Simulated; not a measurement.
# VPtSe2: what a guessed cell relaxes into, part 2 of 3

Aim: relax a trial structure of VPtSe2 and see where it ends.

DFT PBE, scalar-relativistic, plane waves, PAW.

## 3. Rough relaxation on the coarse mesh

input.yaml reads:

```yaml
crystal:
  lattice:
    - [4.12621179, 0.0, 0.0]
    - [0.0, 4.12621179, 0.0]
    - [0.0, 0.0, 5.26047069]
  atoms:
    - { symbol: V, position: [0.5, 0.5, 0.5], spin: 2.0 }
    - { symbol: Pt, position: [0.0, 0.0, 0.5] }
    - { symbol: Se, position: [0.0, 0.5, 0.0] }
    - { symbol: Se, position: [0.5, 0.0, 0.0] }
basis:
  ecutwfc: 420
kpoints:
  mp_grid: { grid: [4, 4, 4] }
hamiltonian:
  xc: pbe
scf:
  occupations: { method: gaussian, width: 0.1 }
  lower_state_search: "off"
output:
  forces: true
  stress: true
  eigenvalues: true
  populations: true
magnetization:
  spin_polarized: true
relax:
  adjacent_minimum: "off"
  f_tol: 0.04
  max_steps: 70
  cell: { stress_tol: 0.4 }
```

Run with:

```sh
$ dft run input.yaml --threads 1 --pin off --max-ram 2560MiB --backend cpu --events-out ev --progress --plain --runs-dir out
```

What it wrote:

```text
Warning: RAYON_NUM_THREADS=1 ignored (pool sized by the plan → 1); use --threads N
Engine: dft, x86_64-unknown-linux-gnu
Pseudopotentials: kind: paw
Pseudopotential: V, paw, valence charge 13, recommended cutoff 420 eV (normal), V.paw
Pseudopotential: Pt, paw, valence charge 18, recommended cutoff 420 eV (normal), Pt.paw
Pseudopotential: Se, paw, valence charge 16, recommended cutoff 420 eV (normal), Se.paw
Functional definition: PBE
  parameter kappa = 0.804
  parameter beta = 0.06672455060314922
  exchange = pbe_x(kappa = kappa, mu = beta*pi^2/3)
  correlation = pbe_c(beta = beta)
Crystal: 4 atoms, lattice volume = 89.563 Å³
Basis set: ecut = 420 eV, 1769 PW (Γ), exchange–correlation on 60×60×72 points (8 copies of the dense FFT grid, shifted against one another)
Bands: 39, of which v1, the nominal top of the filled ones, is band 32 counted from 1 (31 counted from 0)
Symmetry: 16 space group operations
Space group: P4/mmm (ITA 123), of the structure as read, at distance tolerance 4.5e-5 Å
Magnetic group: BNS 123.339 (UNI 999), of the structure as read, at distance tolerance 4.5e-5 Å
k-points: 18 of 64
Non-local potential: V, projectors of the file, l = 0: 3, l = 1: 2, l = 2: 3, l = 3: 1
Non-local potential: Pt, projectors of the file, l = 0: 3, l = 1: 2, l = 2: 2, l = 3: 1
Non-local potential: Se, projectors of the file, l = 0: 2, l = 1: 2, l = 2: 3, l = 3: 1
PAW form: soft (Blöchl's): semilocal exchange-correlation on the pseudo side does not see the compensation charge
PAW one-centre angular grid: V, 590 points (default); XC on 64 Gauss nodes
PAW one-centre angular grid: Pt, 590 points (default); XC on 64 Gauss nodes
PAW one-centre angular grid: Se, 590 points (default); XC on 64 Gauss nodes
Initial density: superposition of atomic densities (chi_scale 0.1, normalization cell, long waves kept (reshape's long-wave potential 0.01 eV rms))
Starting moments: Σ|m| = 2 μB on 1 of 4 sites
Initial wavefunctions: pseudopotential atomic-orbital guess
Functional: x = pbe(κ = 0.804, μ = 0.2195149727645171), c = pbe(β = 0.06672455060314922)
SCF iter   1: F=—  HF=-26379.391816 eV  |F-HF|=—  |Δ(HF+E_count)|=         —  Δρ=1.91e-1 (↑1.62e-1 ↓1.91e-1)  dr2=2.04e2  dr2_m=2.46e-1  M=2.308 μB ∫|m|=2.313 μB  β_m=0.30  ethr=3.10e-3  ⟨swp⟩=5.0  Hψ=4454  notcnv=0
preconditioner: auto → Kerker (q_TF=auto, 2.573 Å⁻¹)  [metal: Δε(μ)=0.023 eV  Ē_g=5.490 eV  σ=0.100 eV  W_gap=0.13  n_scr=28 (ndim 8)  ℏωp=20.4 eV  f_vac=0.000  D(μ)=9.30/eV (n_scr^D=126)]
spin=Collinear: Kerker preconditioning applied to the charge; magnetization (m = ρ↑ − ρ↓) channel mixes plain (no charge-response kernel on spin).
SCF iter   2: F=—  HF=-26380.026199 eV  |F-HF|=—  |Δ(HF+E_count)|=   6.34e-1  Δρ=1.69e-1 (↑1.69e-1 ↓6.81e-2)  dr2=6.89e1  dr2_m=2.53e0  M=0.293 μB ∫|m|=0.317 μB  β_m=0.30  ethr=3.10e-3  ⟨swp⟩=3.9  Hψ=3384  notcnv=0  defer=46
SCF iter   3: F=—  HF=-26372.552960 eV  |F-HF|=—  |Δ(HF+E_count)|=    7.47e0  Δρ=8.58e-2 (↑8.58e-2 ↓4.79e-2)  dr2=2.23e1  dr2_m=3.96e-1  M=0.844 μB ∫|m|=0.962 μB  β_m=0.30  ethr=3.10e-3  ⟨swp⟩=3.1  Hψ=3159  notcnv=0  defer=57
SCF iter   4: F=—  HF=-26371.241141 eV  |F-HF|=—  |Δ(HF+E_count)|=    1.31e0  Δρ=9.88e-2 (↑9.88e-2 ↓2.54e-2)  dr2=1.77e1  dr2_m=2.41e0  M=3.431 μB ∫|m|=3.447 μB  β_m=1.00  ethr=3.10e-3  ⟨swp⟩=3.3  Hψ=2968  notcnv=0  defer=49
SCF iter   5: F=—  HF=-26373.071242 eV  |F-HF|=—  |Δ(HF+E_count)|=    1.83e0  Δρ=1.38e-1 (↑1.38e-1 ↓3.32e-2)  dr2=3.32e1  dr2_m=3.28e0  M=0.918 μB ∫|m|=1.070 μB  β_m=0.30  ethr=3.10e-3  ⟨swp⟩=3.1  Hψ=3200  notcnv=0  defer=43
SCF iter   6: F=—  HF=-26370.491009 eV  |F-HF|=—  |Δ(HF+E_count)|=    2.58e0  Δρ=1.54e-2 (↑1.54e-2 ↓1.21e-2)  dr2=8.07e-1  dr2_m=3.16e-2  M=2.466 μB ∫|m|=2.586 μB  β_m=1.00  ethr=3.10e-3  ⟨swp⟩=3.0  Hψ=2803  notcnv=0  defer=50
SCF iter   7: F=—  HF=-26370.656507 eV  |F-HF|=—  |Δ(HF+E_count)|=   1.65e-1  Δρ=3.80e-2 (↑3.80e-2 ↓1.18e-2)  dr2=1.59e0  dr2_m=4.21e-1  M=3.277 μB ∫|m|=3.436 μB  β_m=1.00  ethr=1.28e-3  ⟨swp⟩=2.2  Hψ=1825  notcnv=0  defer=45
SCF iter   8: F=—  HF=-26370.603455 eV  |F-HF|=—  |Δ(HF+E_count)|=   5.31e-2  Δρ=1.06e-2 (↑1.06e-2 ↓8.26e-3)  dr2=1.99e-1  dr2_m=5.00e-2  M=2.910 μB ∫|m|=3.151 μB  β_m=0.30  ethr=1.28e-3  ⟨swp⟩=2.4  Hψ=1826  notcnv=0  defer=45
SCF iter   9: F=—  HF=-26370.690455 eV  |F-HF|=—  |Δ(HF+E_count)|=   8.70e-2  Δρ=1.05e-2 (↑1.05e-2 ↓4.13e-3)  dr2=3.79e-1  dr2_m=1.03e-2  M=3.190 μB ∫|m|=3.444 μB  β_m=1.00  ethr=3.16e-4  ⟨swp⟩=1.3  Hψ=1687  notcnv=0  defer=44
SCF iter  10: F=—  HF=-26370.736347 eV  |F-HF|=—  |Δ(HF+E_count)|=   4.59e-2  Δρ=1.41e-2 (↑1.41e-2 ↓6.23e-3)  dr2=6.19e-1  dr2_m=1.56e-2  M=3.284 μB ∫|m|=3.569 μB  β_m=1.00  ethr=3.16e-4  ⟨swp⟩=1.9  Hψ=1546  notcnv=0  defer=44
SCF iter  11: F=—  HF=-26370.731430 eV  |F-HF|=—  |Δ(HF+E_count)|=   4.92e-3  Δρ=5.64e-3 (↑2.25e-3 ↓5.64e-3)  dr2=4.28e-2  dr2_m=9.34e-3  M=3.110 μB ∫|m|=3.413 μB  β_m=0.30  ethr=3.16e-4  ⟨swp⟩=1.8  Hψ=1522  notcnv=0  defer=43
SCF iter  12: F=—  HF=-26370.744205 eV  |F-HF|=—  |Δ(HF+E_count)|=   1.28e-2  Δρ=6.80e-3 (↑6.80e-3 ↓4.11e-3)  dr2=1.31e-2  dr2_m=2.37e-2  M=2.993 μB ∫|m|=3.305 μB  β_m=0.30  ethr=6.80e-5  ⟨swp⟩=1.5  Hψ=1583  notcnv=0  defer=41
SCF iter  13: F=—  HF=-26370.750941 eV  |F-HF|=—  |Δ(HF+E_count)|=   6.74e-3  Δρ=2.73e-3 (↑1.70e-3 ↓2.73e-3)  dr2=3.09e-3  dr2_m=3.90e-3  M=3.045 μB ∫|m|=3.357 μB  β_m=1.00  ethr=2.08e-5  ⟨swp⟩=1.4  Hψ=1463  notcnv=0  defer=39
SCF iter  14: F=—  HF=-26370.757122 eV  |F-HF|=—  |Δ(HF+E_count)|=   6.18e-3  Δρ=3.26e-3 (↑3.26e-3 ↓7.93e-4)  dr2=1.41e-2  dr2_m=2.82e-3  M=2.967 μB ∫|m|=3.290 μB  β_m=0.30  ethr=4.90e-6  ⟨swp⟩=2.0  Hψ=2052  notcnv=0  defer=39
SCF iter  15: F=—  HF=-26370.757221 eV  |F-HF|=—  |Δ(HF+E_count)|=   9.92e-5  Δρ=7.57e-4 (↑7.57e-4 ↓3.24e-4)  dr2=6.75e-4  dr2_m=1.81e-4  M=2.997 μB ∫|m|=3.319 μB  β_m=1.00  ethr=4.90e-6  ⟨swp⟩=1.5  Hψ=1429  notcnv=0  defer=39
SCF iter  16: F=—  HF=-26370.757636 eV  |F-HF|=—  |Δ(HF+E_count)|=   4.15e-4  Δρ=3.00e-4 (↑3.00e-4 ↓2.94e-4)  dr2=2.74e-4  dr2_m=2.32e-5  M=2.994 μB ∫|m|=3.320 μB  β_m=1.00  ethr=1.07e-6  ⟨swp⟩=1.1  Hψ=1371  notcnv=0  defer=39
SCF iter  17: F=—  HF=-26370.757875 eV  |F-HF|=—  |Δ(HF+E_count)|=   2.38e-4  Δρ=1.46e-3 (↑1.46e-3 ↓2.96e-4)  dr2=3.22e-3  dr2_m=4.74e-4  M=3.019 μB ∫|m|=3.346 μB  β_m=1.00  ethr=4.34e-7  ⟨swp⟩=1.9  Hψ=1764  notcnv=0  defer=39
SCF iter  18: F=—  HF=-26370.757755 eV  |F-HF|=—  |Δ(HF+E_count)|=   1.20e-4  Δρ=4.67e-4 (↑4.67e-4 ↓3.63e-4)  dr2=2.01e-5  dr2_m=1.36e-4  M=3.001 μB ∫|m|=3.331 μB  β_m=0.30  ethr=4.34e-7  ⟨swp⟩=2.0  Hψ=1819  notcnv=0  defer=38
Mixer restart at iter 18: flushing history
spin-set hold released at iteration 18 (site moments' squared step at or under half its running peak, from the soft ceiling on): the magnetisation degrees of freedom join the quasi-Newton model from the next iteration; the mixer history was flushed
SCF iter  19: F=—  HF=-26370.757867 eV  |F-HF|=—  |Δ(HF+E_count)|=   1.12e-4  Δρ=2.54e-4 (↑2.51e-4 ↓2.54e-4)  dr2=2.55e-5  dr2_m=4.37e-5  M=3.002 μB ∫|m|=3.333 μB  β_m=0.61  ethr=3.18e-8  ⟨swp⟩=2.0  Hψ=2012  notcnv=0  defer=38
SCF iter  20: F=—  HF=-26370.758002 eV  |F-HF|=—  |Δ(HF+E_count)|=   1.35e-4  Δρ=7.72e-4 (↑7.72e-4 ↓1.98e-4)  dr2=7.98e-4  dr2_m=1.46e-4  M=2.990 μB ∫|m|=3.322 μB  β_m=0.61  ethr=3.18e-8  ⟨swp⟩=2.0  Hψ=2464  notcnv=0  defer=38
SCF iter  21: F=—  HF=-26370.758000 eV  |F-HF|=—  |Δ(HF+E_count)|=   2.08e-6  Δρ=1.33e-4 (↑1.33e-4 ↓3.59e-5)  dr2=5.56e-6  dr2_m=4.21e-6  M=2.998 μB ∫|m|=3.332 μB  β_m=0.81  ethr=3.18e-8  ⟨swp⟩=2.0  Hψ=2443  notcnv=0  defer=38
SCF iter  22: F=—  HF=-26370.758008 eV  |F-HF|=—  |Δ(HF+E_count)|=   7.84e-6  Δρ=4.10e-5 (↑4.10e-5 ↓9.08e-6)  dr2=1.16e-6  dr2_m=2.90e-7  M=2.997 μB ∫|m|=3.332 μB  β_m=0.80  ethr=8.82e-9  ⟨swp⟩=2.0  Hψ=2446  notcnv=0  defer=38
SCF iter  23: F=—  HF=-26370.758008 eV  |F-HF|=—  |Δ(HF+E_count)|=   4.11e-7  Δρ=1.76e-5 (↑1.42e-5 ↓1.76e-5)  dr2=1.02e-6  dr2_m=6.63e-8  M=2.997 μB ∫|m|=3.332 μB  β_m=0.78  ethr=1.85e-9  ⟨swp⟩=2.0  Hψ=2471  notcnv=0  defer=38
SCF iter  24: F=—  HF=-26370.758008 eV  |F-HF|=—  |Δ(HF+E_count)|=   1.10e-8  Δρ=1.08e-5 (↑1.08e-5 ↓3.62e-6)  dr2=1.04e-7  dr2_m=2.82e-8  M=2.997 μB ∫|m|=3.332 μB  β_m=0.85  ethr=1.62e-9  ⟨swp⟩=1.9  Hψ=1524  notcnv=0  defer=38
SCF iter  25: F=-26370.758008 eV  HF=-26370.758008 eV  |F-HF|=3.48e-8  |Δ(HF+E_count)|=   2.28e-8  Δρ=4.48e-6 (↑4.48e-6 ↓4.02e-6)  dr2=4.33e-8  dr2_m=7.73e-9  M=2.997 μB ∫|m|=3.332 μB  ethr=1.59e-10  ⟨swp⟩=7.2  Hψ=4591  notcnv=0
SCF 1 converged in 25 iterations: F = -26370.758008 eV  dr2 = 4.33e-8
relax step   1: F+E_penalty+E_count = -26370.75800845 eV  Δ(F+E_penalty+E_count) = +0.000e0 eV  max|allowed force component| = 5.032e-28 eV/Å  Δτ_max = 0.0000 Å  P = -12.047 GPa  Ω = 89.563 Å³  (25 SCF iters, dr2 threshold 1.00e-7 eV, accepted)
[... from here on, the SCF cycles and remarks between the steps are left out ...]
relax step   2: F+E_penalty+E_count = -26371.41485205 eV  Δ(F+E_penalty+E_count) = -6.568e-1 eV  max|allowed force component| = 1.829e-29 eV/Å  Δτ_max = 0.0000 Å  P = -5.136 GPa  Ω = 78.188 Å³  energy of the carried Pulay correction = +1.772e-3 eV  (13 SCF iters, dr2 threshold 4.00e-7 eV, accepted)
relax step   3: F+E_penalty+E_count = -26371.61868821 eV  Δ(F+E_penalty+E_count) = -2.038e-1 eV  max|allowed force component| = 1.419e-29 eV/Å  Δτ_max = 0.0000 Å  P = -0.132 GPa  Ω = 72.750 Å³  energy of the carried Pulay correction = +2.705e-3 eV  (12 SCF iters, dr2 threshold 4.00e-7 eV, accepted)
relax step   4: F+E_penalty+E_count = -26371.88358987 eV  Δ(F+E_penalty+E_count) = -2.649e-1 eV  max|allowed force component| = 1.877e-28 eV/Å  Δτ_max = 0.0000 Å  P = +1.155 GPa  Ω = 70.490 Å³  energy of the carried Pulay correction = +3.109e-3 eV  (12 SCF iters, dr2 threshold 4.00e-7 eV, accepted)
relax step   5: F+E_penalty+E_count = -26372.27710965 eV  Δ(F+E_penalty+E_count) = -3.935e-1 eV  max|allowed force component| = 3.828e-29 eV/Å  Δτ_max = 0.0000 Å  P = +2.099 GPa  Ω = 68.442 Å³  energy of the carried Pulay correction = +3.485e-3 eV  (12 SCF iters, dr2 threshold 4.00e-7 eV, accepted)
relax step   6: F+E_penalty+E_count = -26372.79287628 eV  Δ(F+E_penalty+E_count) = -5.158e-1 eV  max|allowed force component| = 5.484e-29 eV/Å  Δτ_max = 0.0000 Å  P = +3.445 GPa  Ω = 66.522 Å³  energy of the carried Pulay correction = +3.846e-3 eV  (11 SCF iters, dr2 threshold 4.00e-7 eV, accepted)
relax step   7: F+E_penalty+E_count = -26373.27401887 eV  Δ(F+E_penalty+E_count) = -4.811e-1 eV  max|allowed force component| = 9.330e-30 eV/Å  Δτ_max = 0.0000 Å  P = +3.026 GPa  Ω = 65.594 Å³  energy of the carried Pulay correction = +4.021e-3 eV  (9 SCF iters, dr2 threshold 4.00e-7 eV, accepted)
relax step   8: F+E_penalty+E_count = -26373.61898605 eV  Δ(F+E_penalty+E_count) = -3.450e-1 eV  max|allowed force component| = 1.408e-29 eV/Å  Δτ_max = 0.0000 Å  P = +3.165 GPa  Ω = 64.652 Å³  energy of the carried Pulay correction = +4.201e-3 eV  (10 SCF iters, dr2 threshold 4.00e-7 eV, accepted)
relax step   9: F+E_penalty+E_count = -26373.67601024 eV  Δ(F+E_penalty+E_count) = -5.702e-2 eV  max|allowed force component| = 9.821e-29 eV/Å  Δτ_max = 0.0000 Å  P = -1.818 GPa  Ω = 67.410 Å³  energy of the carried Pulay correction = +3.663e-3 eV  (12 SCF iters, dr2 threshold 4.00e-7 eV, accepted)
relax step  10: F+E_penalty+E_count = -26373.69068389 eV  Δ(F+E_penalty+E_count) = -1.467e-2 eV  max|allowed force component| = 1.923e-29 eV/Å  Δτ_max = 0.0000 Å  P = +0.673 GPa  Ω = 65.895 Å³  energy of the carried Pulay correction = +3.955e-3 eV  (13 SCF iters, dr2 threshold 4.00e-7 eV, accepted)
relax step  11: F+E_penalty+E_count = -26373.69323929 eV  Δ(F+E_penalty+E_count) = -2.555e-3 eV  max|allowed force component| = 1.183e-29 eV/Å  Δτ_max = 0.0000 Å  P = +0.003 GPa  Ω = 66.252 Å³  energy of the carried Pulay correction = +3.886e-3 eV  (9 SCF iters, dr2 threshold 4.00e-7 eV, accepted)
relax step  12: F+E_penalty+E_count = -26373.69297561 eV  Δ(F+E_penalty+E_count) = +2.637e-4 eV  max|allowed force component| = 3.747e-30 eV/Å  Δτ_max = 0.0000 Å  P = +0.051 GPa  Ω = 66.252 Å³  stress off target by 8.98e-2 GPa  SCF on the basis re-selected at this cell (its energy is not comparable with the rows above)  (8 SCF iters)
basis re-selected at this cell: Δ(F+E_penalty+E_count) = +2.637e-4 eV, ΔP = +0.049 GPa vs the last step (what re-selecting the basis moved, of the pressure what is left beyond the Pulay correction that the steps carried, after the strain that the cell walked since its last selection, with what the two solves' SCF thresholds leave and, on support functions, any second-order correction that the steps lacked; it is no measure of the basis error at this ecutwfc). The dense FFT grid was sized anew with the basis: this SCF ran on 30×30×24 points, the steps before it on 30×30×36, so part of this shift can come from that change (see relax.cell in the input reference). This SCF's stress stands 8.98e-2 GPa from its target on what of the cell is left free (relax.cell.stress_tol is 4.00e-1 GPa) and its largest allowed force component is 3.75e-30 eV/Å (relax.f_tol is 4.00e-2 eV/Å): within both
SCF converged after 8 iterations
Magnetization: 1.9836 μB (32.4918 up, 30.5082 down)
Absolute magnetization: 2.3977 μB (∫|ρ↑−ρ↓|, with the PAW one-centre terms)
Spin contamination: 0.1409 ħ² per cell (⟨S²⟩ above its minimum at these occupations)
Per-site moments (μB) at R_I (Å): [(1.9231688444940724, 1.148464096343731), (-0.029556566470979918, 1.148464096343731), (-0.07164717991318473, 1.148464096343731), (-0.0716471799131842, 1.148464096343731)]
Free energy (F): -26373.692976 eV
Harris-Foulkes:  -26373.692976 eV  (|F-HF|=9.39e-10)
Internal energy: -26373.676048 eV  (E = F + TS)
E sigma→0 (E₀):  -26373.684512 eV
Entropy (-TS):   -0.016928 eV (-4.232 meV/atom)
Fermi energy:    16.558386 eV
--- Per-component energies (eV) ---
  E_band       = -944.034740
  E_kinetic    = 1210.406103
  E_local      = -6438.268582  (includes V_loc(G=0)·N_el)
  E_nonlocal   = -1028.190670
  E_hartree    = 3016.657445
  E_xc         = -600.284538
  E_vxc        = -664.200245  (∫ρ·V_xc dr)
  E_paw        = -14394.604795  (= ΣΔE_a)
  E_vpaw       = -57.095595  (= ΣTr[D̂ρ^β])
  E_aug_tail   = -0.000749  (compensation charges beyond the density's cutoff)
  E_ewald      = -8139.390262
  E_smearing   = -0.016928  (= −TS)
  E_closure    = -0.000000  (closes the sum)
  Σ components = -26373.692976   (vs F -26373.692976, Δ=0.00e0)
--- Forces (eV/Å), atoms counted from 1 ---
  atom   1  V      0.00000000    -0.00000000     0.00000000
  atom   2  Pt     0.00000000    -0.00000000     0.00000000
  atom   3  Se     0.00000000    -0.00000000     0.00000000
  atom   4  Se     0.00000000    -0.00000000    -0.00000000
  max |Σ_I F_I| component: 2.45e-29 eV/Å
--- Stress (GPa, compression-positive) ---
        0.032268      -0.000000       0.000000
       -0.000000       0.032268       0.000000
        0.000000       0.000000       0.089792
  P = ⅓ Tr σ = 0.0514 GPa (0.514 kbar)
--- Band table (eV; the first three rows and the last of 36) ---
  k-point 0 ↑: bands = ["-81.8723", "-48.7734", "-36.1534", "-36.1534", "-36.0659", "-32.3427", "-32.3389", "-32.3247", "-32.3247", "-32.2949", "-32.2839", "-32.2305", "-32.2305", "-32.2250", "-32.2212", "-22.6476", "-22.6476", "-22.5959", "0.5368", "3.1365", "10.6151", "10.6151", "12.0635", "12.5632", "13.5144", "13.5144", "13.7523", "14.0738", "14.1743", "15.2831", "15.2831", "15.9911", "15.9911", "16.1321", "16.1652", "16.7818", "17.2652", "19.2420", "24.5793"]
[... 3 lines left out ...]
--- Relaxed structure (11 steps of the walk, 11 accepted, 1 SCFs on fresh bases) ---
  F+E_penalty+E_count = -26373.69297561 eV   max|allowed force component| = 3.747e-30 eV/Å   (the final SCF, on the basis selected at the relaxed cell)
  cell:  # Å, volume = 66.2520 Å³
    - [4.441553841441949, 3.507921684963308e-33, -1.2877050915700405e-32]
    - [7.77071259327315e-33, 4.441553841441948, -2.186900544106872e-33]
    - [-1.6473668068574086e-32, -2.7880600414403965e-33, 3.358375248026433]
  atoms:
    - { symbol: V, position: [0.5, 0.5, 0.5] }
    - { symbol: Pt, position: [-4.92774572667209e-34, -8.202056626776863e-34, 0.5] }
    - { symbol: Se, position: [3.3128557915840903e-34, 0.5, -1.979391117866645e-34] }
    - { symbol: Se, position: [0.5, 8.819686521286644e-34, 1.939168674739978e-34] }
--- Löwdin populations: 4 sites ---
  site symbol       q [e]    m [muB]
     0      V     12.4136     2.2095
     1     Pt     17.8186    -0.0456
     2     Se     16.1959    -0.1116
     3     Se     16.1959    -0.1116
  spilling = 0.005966 (of n_electrons = 63.000000)
```

Wall time 4.4 min (1 thread of Intel Xeon at 2.50GHz (Skylake/Cascade Lake), shared host); peak memory 0.48 GiB.

The steps of the relaxation:

```csv
step,energy from step 1 (eV/cell),largest force component (eV/Å),pressure (GPa),volume (Å³)
1,0.0000,0.0000,-12.05,89.56
2,-0.6568,0.0000,-5.14,78.19
3,-0.8607,0.0000,-0.13,72.75
4,-1.1256,0.0000,1.16,70.49
5,-1.5191,0.0000,2.10,68.44
6,-2.0349,0.0000,3.44,66.52
7,-2.5160,0.0000,3.03,65.59
8,-2.8610,0.0000,3.16,64.65
9,-2.9180,0.0000,-1.82,67.41
10,-2.9327,0.0000,0.67,65.90
11,-2.9352,0.0000,0.00,66.25
12,-2.9350,0.0000,0.05,66.25
```

Step 1 is the start. Step 12 repeats the geometry before it on a plane-wave basis chosen anew for that cell, so its energy need not be comparable with the rows above.

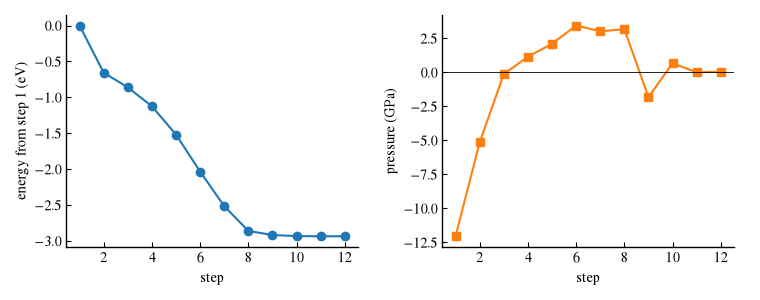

Energy and pressure along the relaxation.

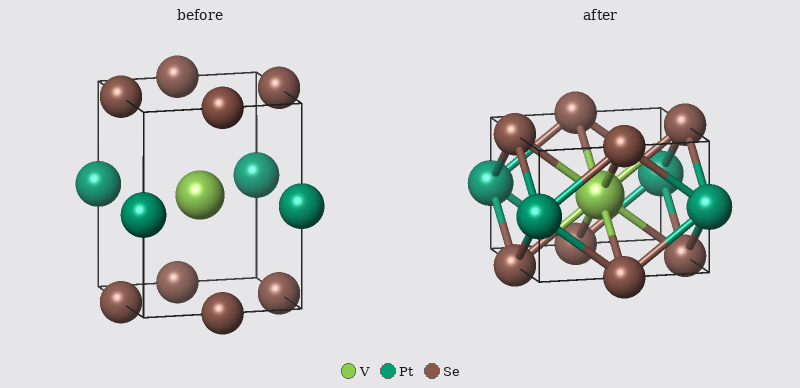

The structure before (left) and after (right) the relaxation, drawn at the same scale.

|  | before | after | change |
| --- | --- | --- | --- |
| a (Å) | 4.126 | 4.442 | +7.6 % |
| b (Å) | 4.126 | 4.442 | +7.6 % |
| c (Å) | 5.260 | 3.358 | -36.2 % |
| volume (Å³/atom) | 22.39 | 16.56 | -26.0 % |
| shortest distance (Å) | 2.918 | 2.784 | -4.6 % |
| space group (0.01 Å) | P4/mmm | P4/mmm | same |

The run keeps the 16 symmetry operations of the start, so it could not have lowered the symmetry.

Site by site:

| atom | moment in the atom's sphere (μB) | Löwdin electrons |
| --- | --- | --- |
| V1 | 1.92 | 12.41 |
| Pt2 | -0.03 | 17.82 |
| Se3 | -0.07 | 16.20 |
| Se4 | -0.07 | 16.20 |

The Löwdin counts miss 0.38 of the 63 electrons, which the atomic orbitals do not span, so they are no charges.

## 4. Coarse relaxation, continued

The end of the coarse run is made exact in the group found at a tolerance of 0.06 Å and reduced to its primitive cell.

Edit input.yaml of step 3 so:

```diff
@@ -2,7 +2,7 @@
   lattice:
-    - [4.12621179, 0.0, 0.0]
-    - [0.0, 4.12621179, 0.0]
-    - [0.0, 0.0, 5.26047069]
+    - [4.4415538414, 0.0, 0.0]
+    - [0.0, 4.4415538414, 0.0]
+    - [0.0, 0.0, 3.358375248]
   atoms:
-    - { symbol: V, position: [0.5, 0.5, 0.5], spin: 2.0 }
+    - { symbol: V, position: [0.5, 0.5, 0.5], spin: 2.12 }
     - { symbol: Pt, position: [0.0, 0.0, 0.5] }
@@ -13,3 +13,3 @@
 kpoints:
-  mp_grid: { grid: [4, 4, 4] }
+  mp_grid: { grid: [4, 4, 6] }
 hamiltonian:
```

Run with:

```sh
$ dft run input.yaml --threads 1 --pin off --max-ram 2560MiB --backend cpu --events-out ev --progress --plain --runs-dir out
```

What it wrote (excerpt; [...] marks lines left out):

```text
[...]
relax step   4: F+E_penalty+E_count = -26373.67026256 eV  Δ(F+E_penalty+E_count) = -1.865e-5 eV  max|allowed force component| = 5.916e-30 eV/Å  Δτ_max = 0.0000 Å  P = -0.005 GPa  Ω = 66.386 Å³  stress off target by 5.66e-3 GPa  SCF on the basis re-selected at this cell (its energy is not [...]
SCF converged after 4 iterations
Magnetization: 2.0305 μB (32.5153 up, 30.4847 down)
[...]
    - { symbol: Pt, position: [4.3107553504649973e-35, -1.490555877567465e-34, 0.5000000000000001] }
    - { symbol: Se, position: [6.478836626926762e-35, 0.5, -5.071071841913868e-35] }
    - { symbol: Se, position: [0.5, 1.7073640052136413e-34, 4.992667638946672e-35] }
--- Löwdin populations: 4 sites ---
  site symbol       q [e]    m [muB]
     0      V     12.4115     2.2825
     1     Pt     17.8199    -0.0550
     2     Se     16.1959    -0.1225
     3     Se     16.1959    -0.1225
  spilling = 0.005980 (of n_electrons = 63.000000)
```

Wall time 62 s (1 thread of Intel Xeon at 2.50GHz (Skylake/Cascade Lake), shared host); peak memory 0.47 GiB.

Per atom:

| atom | moment in the atom's sphere (μB) | Löwdin electrons |
| --- | --- | --- |
| V1 | 1.99 | 12.41 |
| Pt2 | -0.04 | 17.82 |
| Se3 | -0.08 | 16.20 |
| Se4 | -0.08 | 16.20 |

The Löwdin counts miss 0.38 of the 63 electrons, which the atomic orbitals do not span, so they are no charges.

(Part 2 of 3 ends here.)
